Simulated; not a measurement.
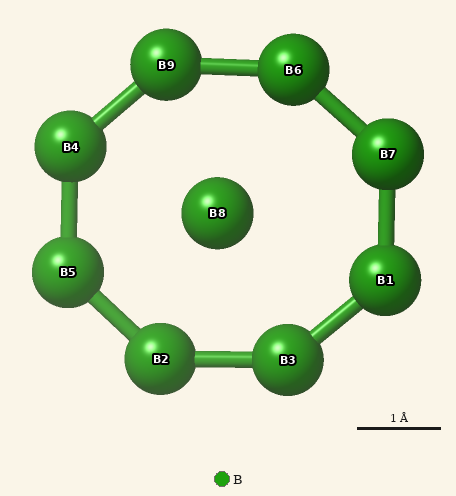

Fig. 1: The input geometry of run 1 (ball-and-stick view, seen on its broad side; atoms are numbered from 1 in the order of the input). Bond lengths as drawn: B–B 1.53 to 1.55 Å.

## Two runs on B9

System: B9, multiplicity 2.
Method of run 1: UKS LC-wPBE with omega 0.1 1/bohr/def2-SVP.

The geometry comes from this level: PBE-D4/def2-SVP. Text and figures count atoms from 1; the logs count them from 0 in places.

**Input file, run 1**
```yaml
crystal:
  periodic: [false, false, false]
  atoms:
    - {symbol: B, position_ang: [1.572203, 1.379318, 0.154864]}
    - {symbol: B, position_ang: [-1.307137, 1.422213, -0.282983]}
    - {symbol: B, position_ang: [0.149850, 1.923720, -0.092585]}
    - {symbol: B, position_ang: [-1.537325, -1.367243, -0.150810]}
    - {symbol: B, position_ang: [-2.041894, 0.067565, -0.313306]}
    - {symbol: B, position_ang: [1.313723, -1.393787, 0.282862]}
    - {symbol: B, position_ang: [2.079920, -0.055956, 0.317993]}
    - {symbol: B, position_ang: [-0.101851, -0.034970, -0.013539]}
    - {symbol: B, position_ang: [-0.127489, -1.940860, 0.097495]}
basis:
  gaussian: {orbitals: def2-SVP, initial_orbitals: start.molden}
magnetization: {spin_polarized: true, initial_magnetization: 1}
hamiltonian: {xc: {name: LC-wPBE, parameters: {omega: 0.1/bohr}}}
scf: {omitted_lower_state_checks: [starts]}
output: {orbitals: {seedname: orbitals}}
```

Launched with:
```bash
dft run in.yaml --threads 4 --pin off --events-out ev --progress --plain --max-ram 4787MiB
```

Hardware: 4 threads of Arm Neoverse V2, 23 GiB of memory available, shared host.

**Output (run 1)**
```
Functional definition: LC-wPBE
  parameter omega = 0.4/bohr
  exchange = pbe_x_sr(omega) + exact_x_lr(omega)
  correlation = pbe_c
  with omega = 0.1/bohr from the input
these checks for a lower state are left out or cut short: starts
1386 factors; their error is unknown
96 factors; integrals over basis functions are off by at most 2.5e-7 eV
mean field evaluation 1: about -6065.5240 eV, gradient 4.1e0 eV
mean field evaluation 2: about -6065.6512 eV, gradient 1.1e-1 eV
mean field evaluation 4: about -6065.5964 eV, gradient 6.1e-4 eV
mean field evaluation 8: about -6065.5964 eV, gradient 2.2e-5 eV
mean field -6065.59644283 eV, -222.9065578649 hartree, gradient 5.2e-6 eV, S^2 0.760840; 0 other end points of the search recorded, 0 dependent functions left out
reference -6065.59644294 eV, -222.9065578691 hartree; 23, 22 occupied and 103, 104 virtual orbitals, 1386 factors
Total energy: -6065.59644294 eV, -222.9065578691 hartree
Checks for a lower state left out: starts
```

For run 2 the input was changed thus:
```diff
-magnetization: {spin_polarized: true, initial_magnetization: 1}
+total_charge: 1
```

Predict how the results change.

The two differ by one electron: at this geometry, removing it changes the energy by 8.83 eV. The HOMO goes from −7.25 to −12.32 eV. The LUMO goes from −4.23 to −9.94 eV. On the same kind of shared host run 2 took about 0.52 times as long.

**Output (run 2)**
```
Functional definition: LC-wPBE
  parameter omega = 0.4/bohr
  exchange = pbe_x_sr(omega) + exact_x_lr(omega)
  correlation = pbe_c
  with omega = 0.1/bohr from the input
these checks for a lower state are left out or cut short: starts
1386 factors; their error is unknown
96 factors; integrals over basis functions are off by at most 2.5e-7 eV
mean field evaluation 1: about -6056.7008 eV, gradient 5.8e0 eV
mean field evaluation 2: about -6056.8235 eV, gradient 1.0e-1 eV
mean field evaluation 4: about -6056.7649 eV, gradient 1.9e-4 eV
mean field evaluation 8: about -6056.7649 eV, gradient 1.8e-5 eV
mean field -6056.76488467 eV, -222.5820040889 hartree, gradient 2.8e-5 eV, S^2 0.000000; 0 other end points of the search recorded, 0 dependent functions left out
reference -6056.76488479 eV, -222.5820040934 hartree; 22, 22 occupied and 104, 104 virtual orbitals, 1386 factors
Total energy: -6056.76488479 eV, -222.5820040934 hartree
Checks for a lower state left out: starts
```

**The two runs side by side**

```csv
quantity,run 1,run 2
outcome,converged,converged
total energy (hartree),−222.906558,−222.582004
HOMO (eV),−7.25,−12.32
LUMO (eV),−4.23,−9.94
⟨S²⟩,0.761,–
basis functions,126,126
wall time (shared host),8.5 s,4.5 s
```
